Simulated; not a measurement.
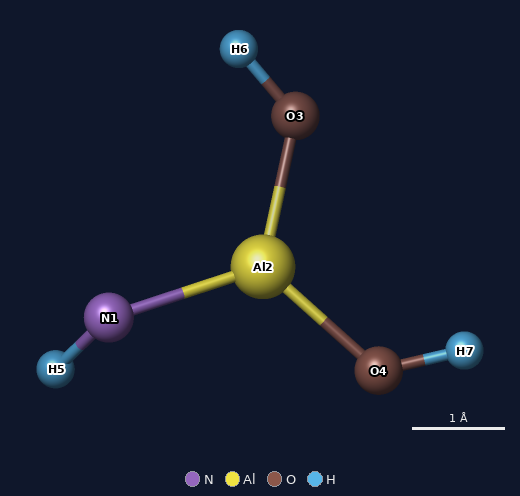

**Figure 1.** The structure (ball-and-stick view, seen on its broad side; atoms are numbered from 1 in the order of the input). Sticks mark near contacts. Bond lengths as drawn: Al–N 1.81 Å, Al–O 1.70 Å, H–N 1.03 Å and H–O 0.96 Å.

# Single-point calculation of AlNH$_{3}$O$_{2}$

The run: single-point calculation of AlNH$_{3}$O$_{2}$, multiplicity 2. Method and program: MP2/def2-SVP, UHF.

The geometry was optimised with B3LYP/def2-SVP.

**Input file**
```yaml
basis:
  gaussian:
    orbitals: def2-SVP
crystal:
  periodic: [false, false, false]
  atoms:
    - {symbol: "N", position_ang: [-0.038427, 1.457140, 0.386790]}
    - {symbol: Al, position_ang: [0.163616, -0.293992, -0.029162]}
    - {symbol: O, position_ang: [1.665216, -0.911679, -0.539683]}
    - {symbol: O, position_ang: [-1.133462, -1.357077, 0.237022]}
    - {symbol: H, position_ang: [-0.604498, 2.123478, -0.149216]}
    - {symbol: H, position_ang: [2.488808, -0.421391, -0.605484]}
    - {symbol: H, position_ang: [-1.076452, -2.315678, 0.196332]}
correlation:
  method: mp2
  frozen_orbitals: {Al: 5, H: 0, "N": 1, O: 1}
magnetization:
  spin_polarized: true
  initial_magnetization: 1
```

Machine: 1 thread of Arm Neoverse V1, 24 GiB of memory available, shared host.

Run as:
```bash
dft run run.yaml --threads 1 --pin off --max-ram 3480MiB --events-out events.jsonl --progress --plain --runs-dir runs
```

**The program's output**
```
Functional definition: HF
  name "HF"
  exchange = exact_x
  correlation = 0
715 factors; integrals over basis functions are off by at most 1.0e-3 eV
mean field evaluation 1: about -12177.7568 eV, gradient 3.5e1 eV
mean field evaluation 2: about -12177.7643 eV, gradient 3.5e1 eV
mean field evaluation 4: about -12182.2482 eV, gradient 2.1e0 eV
mean field evaluation 8: about -12182.2872 eV, gradient 2.1e-2 eV
mean field evaluation 16: about -12182.2782 eV, gradient 1.1e0 eV
mean field -12182.28724756 eV, -447.6907988968 hartree, gradient 2.6e-6 eV, S^2 0.757831; 4 other end points of the search recorded, 0 dependent functions left out
8 core orbitals not correlated: weight in the atoms' cores, before any rotation towards them, 1.000 or more for the frozen orbitals, at most 0.000 for the correlated occupied ones
reference -12182.28724756 eV, -447.6907988968 hartree; 12, 11 occupied and 55, 56 virtual orbitals, 715 factors
second order -15.37713156 eV of doubles, -0.00000000 eV of singles
Total energy: -12197.66437912 eV, -448.2558980587 hartree
```

**Results in brief**

| quantity | value |
| --- | --- |
| outcome | converged |
| total energy | −448.255898 hartree |
| SCF energy | −447.690799 hartree |
| MP2 energy | −448.255898 hartree |
| correlation energy | −0.565099 hartree |
| basis functions | 75 |
| ⟨S²⟩ | 0.758 |
| SCF solution under orbital rotations | stable |
| wall time | 1.7 s |
| peak memory | 0.14 GiB |
